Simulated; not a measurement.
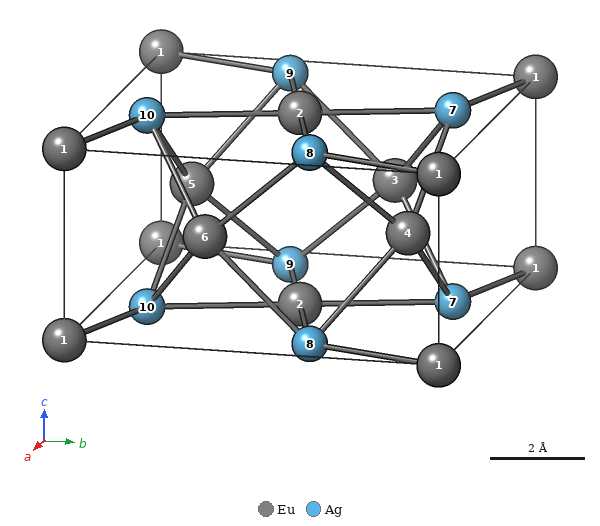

**Figure 1.** The structure (ball-and-stick view of the cell of the calculation, seen slightly off an axis; atoms are numbered from 1 in the order of the input). An atom can appear more than once, as a periodic image. Near neighbours in the periodic cell (some may lie outside the picture): Eu has 4 Ag at 3.26 Å; Eu has 6 Ag at 3.22 Å; Ag has 1 Ag at 2.88 Å and 8 Eu at 3.22 to 3.26 Å.

Single-point calculation, with input and output: Eu$_{3}$Ag$_{2}$

- system: Eu$_{3}$Ag$_{2}$ (P4/mbm, 10 atoms in the cell)
- method: DFT, PBEsol, plane waves, PAW, no spin polarisation

The structure was built on a prototype by a generator; it need not be a known phase. Figures and captions count atoms from 1; the log counts them from 0 in places.

## Input file
```yaml
crystal:
  lattice:
    - [8.2353433405, 0.0, 0.0]
    - [0.0, 8.2353433405, 0.0]
    - [0.0, 0.0, 4.2183468663]
  atoms:
    - { symbol: Eu, position: [0.0, 0.0, 0.0] }
    - { symbol: Eu, position: [0.5, 0.5, 0.0] }
    - { symbol: Eu, position: [0.1678833447, 0.6678833447, 0.5] }
    - { symbol: Eu, position: [0.6678833447, 0.8321166553, 0.5] }
    - { symbol: Eu, position: [0.3321166553, 0.1678833447, 0.5] }
    - { symbol: Eu, position: [0.8321166553, 0.3321166553, 0.5] }
    - { symbol: Ag, position: [0.3764858807, 0.8764858807, 0.0] }
    - { symbol: Ag, position: [0.8764858807, 0.6235141193, 0.0] }
    - { symbol: Ag, position: [0.1235141193, 0.3764858807, 0.0] }
    - { symbol: Ag, position: [0.6235141193, 0.1235141193, 0.0] }
basis:
  ecutwfc: 420
kpoints:
  mp_grid: { grid: [4, 4, 8] }
hamiltonian:
  xc: pbesol
scf:
  occupations: { method: gaussian, width: 0.05 }
  lower_state_search: "off"
output:
  forces: true
  eigenvalues: true
  stress: true
```

Command:
```bash
dft run input.yaml --threads 8 --pin off --max-ram 14336MiB --backend cpu --events-out ev --progress --plain --runs-dir out
```

## Log
```
band count auto-derived: 126 (N_el = 178.0; filled up to band 89; 107 by the electrons, moments and atoms)
Engine: dft, aarch64-unknown-linux-gnu
Pseudopotentials: kind: paw
Pseudopotential: Eu, paw, valence charge 17, recommended cutoff 420 eV (normal), Eu.paw
Pseudopotential: Ag, paw, valence charge 19, recommended cutoff 420 eV (normal), Ag.paw
Functional definition: PBEsol
  exchange = pbesol_x
  correlation = pbesol_c
Crystal: 10 atoms, lattice volume = 286.092 Å³
Basis set: ecut = 420 eV, 5615 PW (Γ), exchange–correlation on 120×120×60 points (8 copies of the dense FFT grid, shifted against one another)
Bands: 126, of which v1, the nominal top of the filled ones, is band 89 counted from 1 (88 counted from 0)
Symmetry: 16 space group operations
Space group: P4/mbm (ITA 127), of the structure as read, at distance tolerance 6.6e-5 Å
k-points: 30 of 128
Non-local potential: Eu, projectors of the file, l = 0: 3, l = 1: 2, l = 2: 2, l = 3: 3
Non-local potential: Ag, projectors of the file, l = 0: 3, l = 1: 2, l = 2: 2, l = 3: 1
PAW form: soft (Blöchl's): semilocal exchange-correlation on the pseudo side does not see the compensation charge
PAW frozen core: Eu, regenerated for the run's functional, and the local potential with it (the file was generated under x = pbe(κ = 0.804, μ = 0.2195149727645171), c = pbe(β = 0.06672455060314922))
PAW frozen core: Ag, regenerated for the run's functional, and the local potential with it (the file was generated under x = pbe(κ = 0.804, μ = 0.2195149727645171), c = pbe(β = 0.06672455060314922))
PAW one-centre angular grid: Eu, 590 points (default); XC on 64 Gauss nodes
PAW one-centre angular grid: Ag, 590 points (default); XC on 64 Gauss nodes
Initial density: superposition of atomic densities (neutral atoms: chi_scale 0, normalization atom), corrected by the library's trained network
Initial wavefunctions: pseudopotential atomic-orbital guess
Functional: x = pbesol(κ = 0.804, μ = 0.12345679012345678), c = pbesol(β = 0.046)
SCF iter   1: F=—  HF=-82035.003969 eV  |F-HF|=—  |Δ(HF+E_count)|=         —  Δρ=6.87e-2  dr2=1.64e1  ethr=1.77e-3  ⟨swp⟩=6.1  Hψ=13331  notcnv=0  defer=4
preconditioner: auto → Kerker (q_TF=auto, 2.521 Å⁻¹)  [metal: Δε(μ)=0.000 eV  Ē_g=7.675 eV  σ=0.050 eV  W_gap=0.00  n_scr=78 (ndim 8)  ℏωp=25.4 eV  f_vac=0.000  D(μ)=383.18/eV (n_scr^D=18276)]
SCF iter   2: F=—  HF=-82035.146386 eV  |F-HF|=—  |Δ(HF+E_count)|=   1.42e-1  Δρ=5.98e-2  dr2=4.55e0  ethr=1.77e-3  ⟨swp⟩=1.0  Hψ=4350  notcnv=0  defer=7
SCF iter   3: F=—  HF=-82034.995953 eV  |F-HF|=—  |Δ(HF+E_count)|=   1.50e-1  Δρ=3.94e-2  dr2=4.99e0  ethr=1.77e-3  ⟨swp⟩=1.0  Hψ=3512  notcnv=0  defer=7
SCF iter   4: F=—  HF=-82034.990432 eV  |F-HF|=—  |Δ(HF+E_count)|=   5.52e-3  Δρ=3.18e-2  dr2=2.36e0  ethr=1.77e-3  ⟨swp⟩=1.0  Hψ=3512  notcnv=0  defer=7
SCF iter   5: F=—  HF=-82035.010828 eV  |F-HF|=—  |Δ(HF+E_count)|=   2.04e-2  Δρ=3.80e-2  dr2=2.73e0  ethr=1.32e-3  ⟨swp⟩=1.0  Hψ=3512  notcnv=0  defer=15
SCF iter   6: F=—  HF=-82034.966700 eV  |F-HF|=—  |Δ(HF+E_count)|=   4.41e-2  Δρ=5.18e-3  dr2=6.60e-2  ethr=1.32e-3  ⟨swp⟩=1.0  Hψ=3512  notcnv=0  defer=15
SCF iter   7: F=—  HF=-82034.975969 eV  |F-HF|=—  |Δ(HF+E_count)|=   9.27e-3  Δρ=1.56e-2  dr2=3.18e-1  ethr=3.71e-5  ⟨swp⟩=1.0  Hψ=3512  notcnv=0  defer=131
SCF iter   8: F=—  HF=-82034.968008 eV  |F-HF|=—  |Δ(HF+E_count)|=   7.96e-3  Δρ=9.87e-3  dr2=2.49e-1  ethr=3.71e-5  ⟨swp⟩=1.0  Hψ=3512  notcnv=0  defer=131
SCF iter   9: F=—  HF=-82034.965715 eV  |F-HF|=—  |Δ(HF+E_count)|=   2.29e-3  Δρ=9.12e-3  dr2=2.78e-1  ethr=3.71e-5  ⟨swp⟩=1.0  Hψ=3512  notcnv=0  defer=131
SCF iter  10: F=—  HF=-82034.965662 eV  |F-HF|=—  |Δ(HF+E_count)|=   5.23e-5  Δρ=6.69e-3  dr2=1.39e-1  ethr=3.71e-5  ⟨swp⟩=1.0  Hψ=3512  notcnv=0  defer=131
SCF iter  11: F=—  HF=-82034.965216 eV  |F-HF|=—  |Δ(HF+E_count)|=   4.46e-4  Δρ=1.70e-3  dr2=8.73e-3  ethr=3.71e-5  ⟨swp⟩=1.0  Hψ=3512  notcnv=0  defer=131
SCF iter  12: F=—  HF=-82034.965065 eV  |F-HF|=—  |Δ(HF+E_count)|=   1.51e-4  Δρ=1.45e-3  dr2=2.66e-3  ethr=4.90e-6  ⟨swp⟩=1.0  Hψ=3512  notcnv=0  defer=131
SCF iter  13: F=—  HF=-82034.964977 eV  |F-HF|=—  |Δ(HF+E_count)|=   8.82e-5  Δρ=2.81e-4  dr2=1.97e-4  ethr=1.49e-6  ⟨swp⟩=1.0  Hψ=3512  notcnv=0  defer=131
SCF iter  14: F=—  HF=-82034.965019 eV  |F-HF|=—  |Δ(HF+E_count)|=   4.22e-5  Δρ=1.40e-3  dr2=3.26e-3  ethr=1.11e-7  ⟨swp⟩=1.0  Hψ=3512  notcnv=0  defer=131
SCF iter  15: F=—  HF=-82034.964945 eV  |F-HF|=—  |Δ(HF+E_count)|=   7.36e-5  Δρ=5.95e-4  dr2=5.85e-4  ethr=1.11e-7  ⟨swp⟩=1.0  Hψ=3513  notcnv=0  defer=131
SCF iter  16: F=—  HF=-82034.964930 eV  |F-HF|=—  |Δ(HF+E_count)|=   1.53e-5  Δρ=3.70e-4  dr2=1.61e-4  ethr=1.11e-7  ⟨swp⟩=1.0  Hψ=3512  notcnv=0  defer=131
SCF iter  17: F=—  HF=-82034.964961 eV  |F-HF|=—  |Δ(HF+E_count)|=   3.09e-5  Δρ=1.10e-3  dr2=1.12e-3  ethr=9.04e-8  ⟨swp⟩=1.0  Hψ=3512  notcnv=0  defer=131  recentre
SCF iter  18: F=—  HF=-82034.964943 eV  |F-HF|=—  |Δ(HF+E_count)|=   1.79e-5  Δρ=5.89e-5  dr2=1.09e-5  ethr=9.04e-8  ⟨swp⟩=1.0  Hψ=3512  notcnv=0  defer=131
SCF iter  19: F=—  HF=-82034.964753 eV  |F-HF|=—  |Δ(HF+E_count)|=   1.91e-4  Δρ=1.83e-4  dr2=8.34e-5  ethr=6.10e-9  ⟨swp⟩=1.9  Hψ=3673  notcnv=0  defer=151
SCF iter  20: F=—  HF=-82034.964755 eV  |F-HF|=—  |Δ(HF+E_count)|=   2.04e-6  Δρ=2.96e-4  dr2=8.40e-5  ethr=6.10e-9  ⟨swp⟩=1.0  Hψ=3513  notcnv=0  defer=151
SCF iter  21: F=—  HF=-82034.964750 eV  |F-HF|=—  |Δ(HF+E_count)|=   4.70e-6  Δρ=9.37e-5  dr2=8.13e-6  ethr=6.10e-9  ⟨swp⟩=1.0  Hψ=3513  notcnv=0  defer=151
SCF iter  22: F=—  HF=-82034.964750 eV  |F-HF|=—  |Δ(HF+E_count)|=   3.97e-7  Δρ=6.55e-5  dr2=4.77e-6  ethr=4.57e-9  ⟨swp⟩=1.0  Hψ=3512  notcnv=0  defer=151
SCF iter  23: F=—  HF=-82034.964749 eV  |F-HF|=—  |Δ(HF+E_count)|=   7.12e-8  Δρ=5.38e-5  dr2=2.61e-6  ethr=2.68e-9  ⟨swp⟩=1.0  Hψ=3512  notcnv=0  defer=151
SCF iter  24: F=—  HF=-82034.964750 eV  |F-HF|=—  |Δ(HF+E_count)|=   6.05e-7  Δρ=1.23e-4  dr2=1.36e-5  ethr=1.47e-9  ⟨swp⟩=1.0  Hψ=3512  notcnv=0  defer=151  recentre
SCF iter  25: F=—  HF=-82034.964749 eV  |F-HF|=—  |Δ(HF+E_count)|=   7.16e-7  Δρ=2.47e-5  dr2=5.79e-7  ethr=1.47e-9  ⟨swp⟩=1.0  Hψ=3512  notcnv=0  defer=151
SCF iter  26: F=—  HF=-82034.964749 eV  |F-HF|=—  |Δ(HF+E_count)|=   2.77e-8  Δρ=1.42e-5  dr2=2.13e-7  ethr=3.25e-10  ⟨swp⟩=1.0  Hψ=3512  notcnv=0  defer=151
SCF iter  27: F=-82034.964749 eV  HF=-82034.964749 eV  |F-HF|=1.78e-8  |Δ(HF+E_count)|=   5.17e-9  Δρ=5.57e-6  dr2=6.02e-8  ethr=5.62e-11  ⟨swp⟩=9.1  Hψ=12666  notcnv=0
SCF 1 converged in 27 iterations: F = -82034.964749 eV  dr2 = 6.02e-8
  greatest PAW one-centre occupation: 1.001 electrons in one spin orbital (limit 2), on the Ag atom at site 8 (counted from 0), in its partial waves of l = 0
```

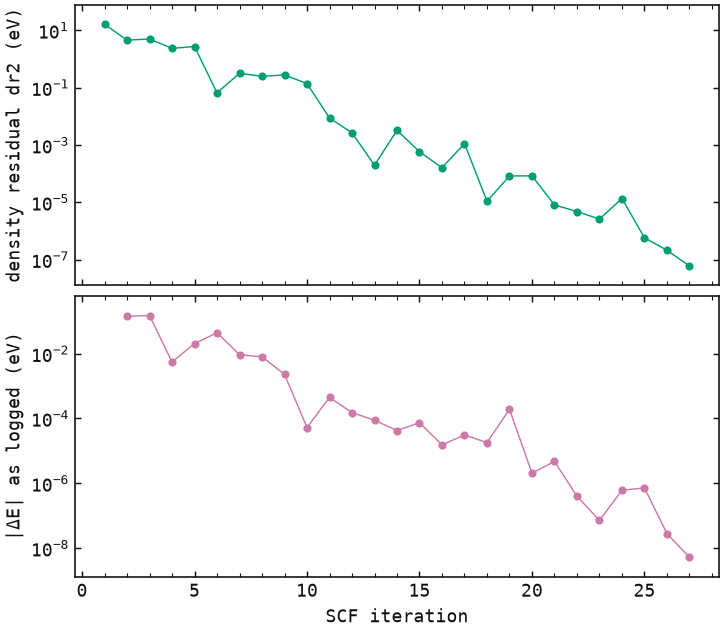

**Figure 2.** Convergence of the self-consistent field: density residual dr2 and size of the energy change against the SCF iteration. The residual falls unevenly and jumps up by a factor of two or more 5 times on the way down.

```
SCF converged after 27 iterations
Free energy (F): -82034.964749 eV
Harris-Foulkes:  -82034.964749 eV  (|F-HF|=1.78e-8)
Internal energy: -82034.472201 eV  (E = F + TS)
E sigma→0 (E₀):  -82034.718475 eV
Entropy (-TS):   -0.492548 eV (-49.255 meV/atom)
Fermi energy:    12.245022 eV
--- Per-component energies (eV) ---
  E_band       = -1330.049958
  E_kinetic    = 4272.651487
  E_local      = -23190.132858  (includes V_loc(G=0)·N_el)
  E_nonlocal   = 3060.120896
  E_hartree    = 9779.720204
  E_xc         = -1812.241187
  E_vxc        = -2179.034635  (∫ρ·V_xc dr)
  E_paw        = -52963.791263  (= ΣΔE_a)
  E_vpaw       = -2853.080007  (= ΣTr[D̂ρ^β])
  E_aug_tail   = 0.001151  (compensation charges beyond the density's cutoff)
  E_ewald      = -21185.612574
  E_core_change = 4.811943  (= ΣΔE_core)
  E_smearing   = -0.492548  (= −TS)
  E_closure    = 0.000000  (closes the sum)
  Σ components = -82034.964749   (vs F -82034.964749, Δ=0.00e0)
--- Forces (eV/Å), atoms counted from 1 ---
  atom   1  Eu     0.00000000     0.00000000     0.00000000
  atom   2  Eu     0.00000000    -0.00000000     0.00000000
  atom   3  Eu     0.02353802     0.02353802     0.00000000
  atom   4  Eu     0.02353802    -0.02353802     0.00000000
  atom   5  Eu    -0.02353802     0.02353802     0.00000000
  atom   6  Eu    -0.02353802    -0.02353802     0.00000000
  atom   7  Ag    -0.03389485    -0.03389485     0.00000000
  atom   8  Ag    -0.03389485     0.03389485     0.00000000
  atom   9  Ag     0.03389485    -0.03389485     0.00000000
  atom  10  Ag     0.03389485     0.03389485     0.00000000
  max |Σ_I F_I| component: 1.39e-17 eV/Å
--- Stress (GPa, compression-positive) ---
       -5.155018       0.000000       0.000000
        0.000000      -5.155018       0.000000
        0.000000       0.000000      -5.233585
  P = ⅓ Tr σ = -5.1812 GPa (-51.812 kbar)
--- Band table (eV; the first three rows and the last of 30) ---
  k-point 0: bands = ["-80.0882", "-80.0882", "-80.0852", "-80.0852", "-43.5769", "-43.5768", "-43.5765", "-43.5765", "-43.5727", "-43.5726", "-43.5646", "-43.5646", "-43.5607", "-43.5607", "-43.5322", "-43.5322", "-28.6915", "-28.6620", "-28.6591", "-28.6591", "-28.6551", "-28.6313", "-7.8237", "-7.8237", "-7.6737", "-7.6265", "-7.6155", "-7.6155", "-7.6147", "-7.5796", "-7.5356", "-7.4959", "-7.4896", "-7.4896", "-7.4889", "-7.4423", "-7.4423", "-7.3632", "-7.3439", "-7.3439", "6.6423", "6.9244", "7.0808", "7.0824", "7.1289", "7.1289", "7.2029", "7.3019", "7.3242", "7.4423", "7.4423", "7.4679", "7.4679", "7.4902", "7.5527", "7.6884", "7.7003", "7.7922", "7.7922", "7.8059", "7.8059", "8.6849", "9.6538", "9.6538", "10.8320", "10.8421", "11.0103", "11.8785", "11.8785", "12.0423", "12.0603", "12.1115", "12.1397", "12.1397", "12.1475", "12.1475", "12.1747", "12.1755", "12.1998", "12.2107", "12.2107", "12.2176", "12.2200", "12.2200", "12.2230", "12.2272", "12.2302", "12.2371", "12.2477", "12.2477", "12.2479", "12.2547", "12.2547", "12.2560", "12.2560", "12.2735", "12.2766", "12.2889", "12.2968", "12.2979", "12.2979", "12.3073", "12.3073", "12.3286", "12.3432", "12.3435", "12.3435", "12.3551", "12.3824", "12.6140", "12.6140", "12.7065", "13.0828", "13.3593", "13.3593", "13.4957", "13.4957", "13.6903", "13.8599", "13.8599", "14.3583", "15.0288", "15.0288", "15.0510", "15.3605", "15.5671"]
  k-point 1: bands = ["-80.0882", "-80.0882", "-80.0852", "-80.0852", "-43.5769", "-43.5768", "-43.5765", "-43.5765", "-43.5727", "-43.5726", "-43.5647", "-43.5647", "-43.5608", "-43.5608", "-43.5322", "-43.5322", "-28.6887", "-28.6614", "-28.6586", "-28.6586", "-28.6546", "-28.6329", "-7.8049", "-7.8049", "-7.6726", "-7.6694", "-7.6438", "-7.6427", "-7.6427", "-7.5734", "-7.5339", "-7.5135", "-7.4952", "-7.4952", "-7.4448", "-7.4231", "-7.4231", "-7.3898", "-7.3604", "-7.3604", "6.7514", "6.9278", "7.1011", "7.1447", "7.1447", "7.1853", "7.2403", "7.2420", "7.3578", "7.4313", "7.4313", "7.4951", "7.5006", "7.5006", "7.5291", "7.6956", "7.7043", "7.7742", "7.7742", "7.8180", "7.8180", "8.7426", "9.7834", "9.7834", "10.9384", "10.9856", "11.1435", "11.8780", "11.8780", "12.0467", "12.0648", "12.1067", "12.1418", "12.1418", "12.1539", "12.1539", "12.1586", "12.1667", "12.2002", "12.2015", "12.2015", "12.2126", "12.2249", "12.2250", "12.2265", "12.2265", "12.2350", "12.2381", "12.2381", "12.2449", "12.2513", "12.2566", "12.2566", "12.2660", "12.2660", "12.2705", "12.2744", "12.2869", "12.2884", "12.2950", "12.2950", "12.3126", "12.3126", "12.3278", "12.3291", "12.3322", "12.3407", "12.3407", "12.3718", "12.5989", "12.5989", "12.8219", "12.9311", "13.2130", "13.2130", "13.3524", "13.4471", "13.6590", "13.6590", "13.6775", "14.0669", "14.4590", "15.1494", "15.1494", "15.5010", "15.5010"]
  k-point 2: bands = ["-80.0882", "-80.0882", "-80.0852", "-80.0852", "-43.5769", "-43.5768", "-43.5765", "-43.5765", "-43.5726", "-43.5726", "-43.5649", "-43.5649", "-43.5609", "-43.5609", "-43.5322", "-43.5322", "-28.6810", "-28.6601", "-28.6572", "-28.6572", "-28.6532", "-28.6376", "-7.7627", "-7.7540", "-7.7540", "-7.7006", "-7.7006", "-7.6720", "-7.6590", "-7.5752", "-7.5558", "-7.5300", "-7.4924", "-7.4924", "-7.4499", "-7.4079", "-7.4079", "-7.3990", "-7.3990", "-7.3877", "6.9122", "6.9283", "7.1196", "7.1580", "7.1783", "7.1783", "7.2976", "7.3804", "7.3804", "7.4367", "7.4851", "7.5083", "7.5876", "7.5876", "7.6544", "7.7007", "7.7119", "7.7579", "7.7579", "7.8509", "7.8509", "8.8575", "10.1024", "10.1024", "11.0829", "11.3684", "11.4297", "11.8304", "11.8304", "12.0515", "12.0639", "12.1044", "12.1068", "12.1305", "12.1532", "12.1532", "12.1724", "12.1724", "12.1919", "12.1919", "12.1957", "12.2193", "12.2247", "12.2247", "12.2298", "12.2331", "12.2335", "12.2335", "12.2425", "12.2456", "12.2554", "12.2573", "12.2600", "12.2600", "12.2644", "12.2644", "12.2742", "12.2791", "12.2871", "12.3053", "12.3104", "12.3104", "12.3159", "12.3159", "12.3208", "12.3257", "12.3331", "12.3331", "12.3576", "12.4875", "12.4916", "12.4916", "12.9322", "13.0148", "13.0148", "13.1654", "13.2274", "13.4554", "13.4554", "13.6303", "13.8185", "14.0108", "14.6635", "14.6635", "15.6187", "15.6187"]
  k-point 29: bands = ["-80.0882", "-80.0882", "-80.0852", "-80.0852", "-43.5768", "-43.5768", "-43.5765", "-43.5765", "-43.5726", "-43.5726", "-43.5651", "-43.5651", "-43.5612", "-43.5612", "-43.5322", "-43.5322", "-28.6607", "-28.6607", "-28.6553", "-28.6553", "-28.6513", "-28.6513", "-7.7986", "-7.7986", "-7.7842", "-7.7842", "-7.6103", "-7.6103", "-7.6103", "-7.6103", "-7.5655", "-7.5655", "-7.5616", "-7.5616", "-7.4787", "-7.4787", "-7.3965", "-7.3965", "-7.3875", "-7.3875", "6.9793", "6.9793", "7.0884", "7.0884", "7.1382", "7.1382", "7.3470", "7.3470", "7.4626", "7.4626", "7.5155", "7.5155", "7.5852", "7.5852", "7.7631", "7.7631", "7.8063", "7.8063", "7.9653", "7.9653", "9.4499", "9.4499", "9.8976", "9.8976", "10.6216", "10.6216", "11.8517", "11.8517", "11.9153", "11.9153", "12.1412", "12.1412", "12.1539", "12.1539", "12.1731", "12.1731", "12.1735", "12.1735", "12.2016", "12.2016", "12.2101", "12.2101", "12.2115", "12.2115", "12.2235", "12.2235", "12.2289", "12.2289", "12.2482", "12.2482", "12.2546", "12.2546", "12.2586", "12.2586", "12.2769", "12.2769", "12.2922", "12.2922", "12.2962", "12.2962", "12.2988", "12.2988", "12.3023", "12.3023", "12.3283", "12.3283", "12.3356", "12.3356", "12.4921", "12.4921", "12.7443", "12.7443", "12.9071", "12.9071", "13.1634", "13.1634", "13.1917", "13.1917", "13.3039", "13.3039", "13.3453", "13.3453", "13.3918", "13.3918", "16.7055", "16.7055"]
```

## Results in brief

| quantity | value |
| --- | --- |
| outcome | converged |
| space group (tolerance 0.01 Å) | P4/mbm (127) |
| electrons treated | 178 |
| free energy | −82034.9647 eV |
| Fermi energy | 12.245 eV |
| gap on the k-point mesh | none (metallic) |
| pressure | −5.18 GPa |
| largest force (length of the vector) | 0.048 eV/Å |
| hardware | 8 threads of Arm Neoverse V2, 24 GiB of memory available, shared host |
| wall time | 17 s (CPU time 2.2 min) |
| peak memory | 2 GiB |

Settings chosen away from the usual ones: magnetization removed. These settings are looser than, or depart from, a standard set-up, so the numbers are not reference values for this system. The f shell of Eu is treated without spin polarisation, U or localised f states, so volume, moduli and energies can differ much from those of the real material.
